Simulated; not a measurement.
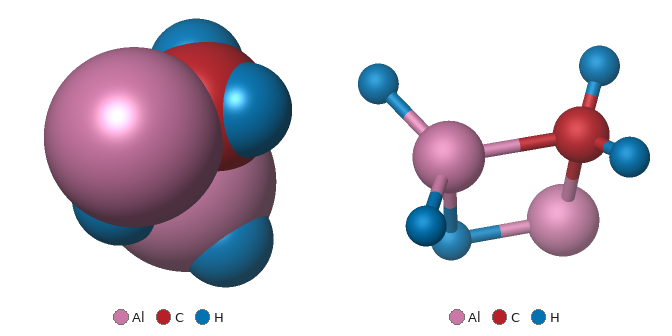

Both panels show the same species.

The species is neutral and a spin doublet.

Which formula does it have?

Answer. CH₅Al₂, 8 atoms: 1 carbon, 5 hydrogen and 2 aluminium.

How many sets of symmetry-equivalent atoms are there?

Answer. 6: 1 Al, 1 C, 1 Al, 1 H, 2 H, 2 H.

Give the symmetry (Schoenflies symbol).

Answer. Cs.

More results for the same structure follow; atom numbers are the same in all pictures, views and colours differ. The computed structure is the end point of a PBE0-D4/def2-TZVP optimisation. No frequency run is at hand to confirm it as a minimum.

### Dipole moment

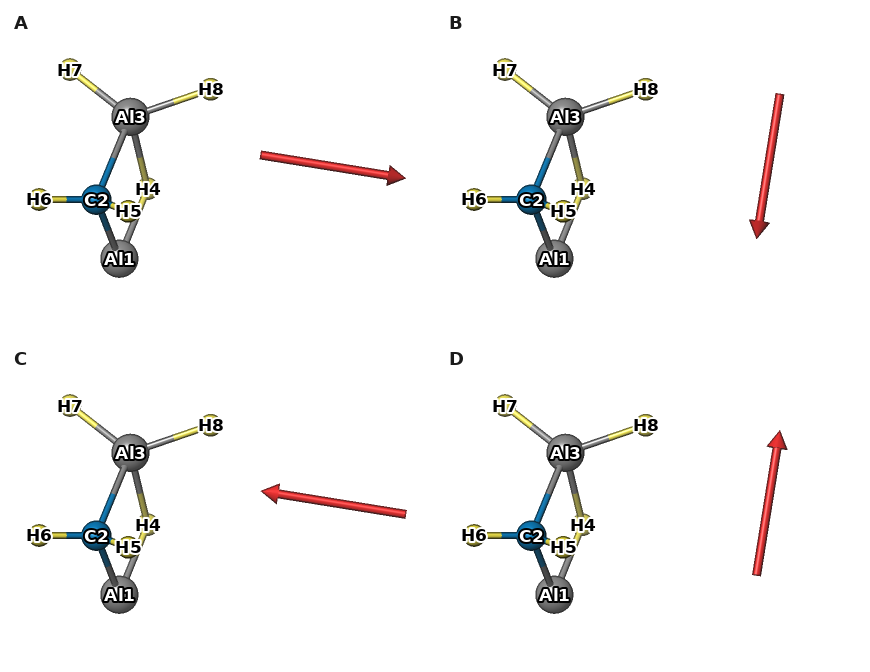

The same molecule four times, each with an arrow. No frequency run is at hand to confirm it as a minimum. Level of theory: UKS PBE0-D4/def2-TZVP.

Which arrow points along the dipole moment, from the negative to the positive end?

Answer. B. The dipole moment is 2.67 D; it points from the side of H7, H8 to the side of Al1 (the outermost atoms at the two ends).

### Electronic properties

No frequency run is at hand to confirm it as a minimum. Properties computed with UKS B3LYP-D4/def2-TZVPP.

Computed properties:

- ⟨S²⟩ of the determinant: 0.755
- dispersion correction: −23.3 kJ/mol

### Charges

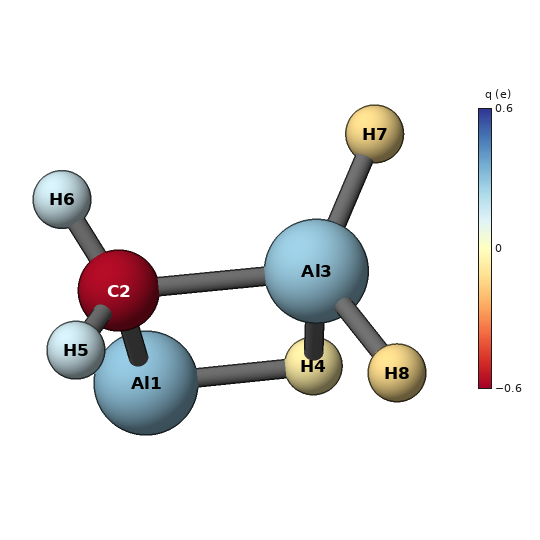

Atoms are coloured by their Mulliken charges. No frequency run is at hand to confirm it as a minimum. Properties computed with UKS PBE0-D4/def2-TZVP.

Give the Mulliken charges atom by atom.

| atom | value (e) |
| --- | --- |
| Al1 | 0.29 |
| C2 | −0.57 |
| Al3 | 0.27 |
| H4 | −0.06 |
| H5 | 0.15 |
| H6 | 0.15 |
| H7 | −0.12 |
| H8 | −0.12 |

Mulliken values depend strongly on the basis set and can even reverse the polarity of a bond.

Wall times with 8 atoms in the input: B3LYP-D4/def2-TZVPP, 5.5 s; PBE0-D4/def2-TZVP, 28 s. They ran on 2 threads of Arm Neoverse V1. Launch command: `dft run in.yaml --threads 2 --pin off --events-out ev --progress --plain --max-ram 4352MiB`. Each time covers all that its run computed. The hosts were shared with other jobs. The program was a development build.
